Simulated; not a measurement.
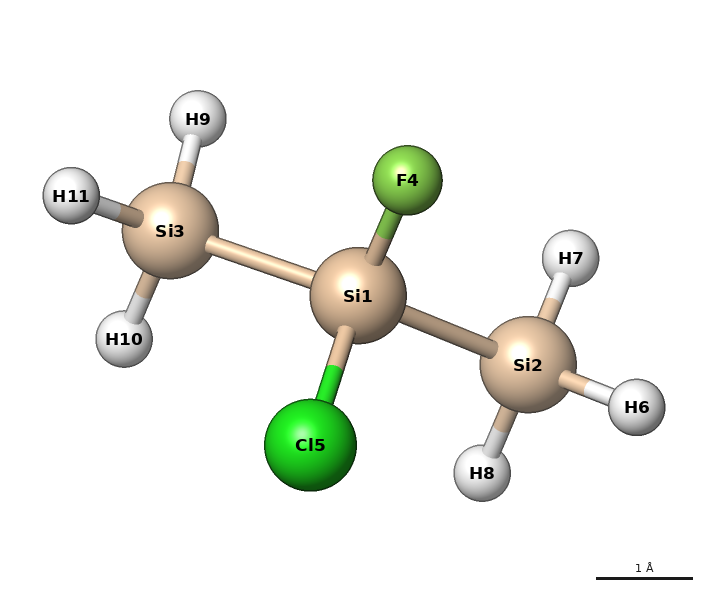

Atoms carry their numbers in the input. Computed geometry: PBE0-D4/def2-TZVP optimisation.

List the bonds and their lengths.

```tsv
bond	length (Å)
Si1–Si2	2.345
Si1–Si3	2.345
Si1–F4	1.605
Si1–Cl5	2.061
Si2–H6	1.486
Si2–H7	1.487
Si2–H8	1.486
Si3–H9	1.487
Si3–H10	1.486
Si3–H11	1.486
```

Run time: the PBE0-D4/def2-TZVP relaxation behind this took 5.5 s of wall time on one NVIDIA H100 GPU, with 4 threads of AMD EPYC 7R13. Shared host and GPU; development build.
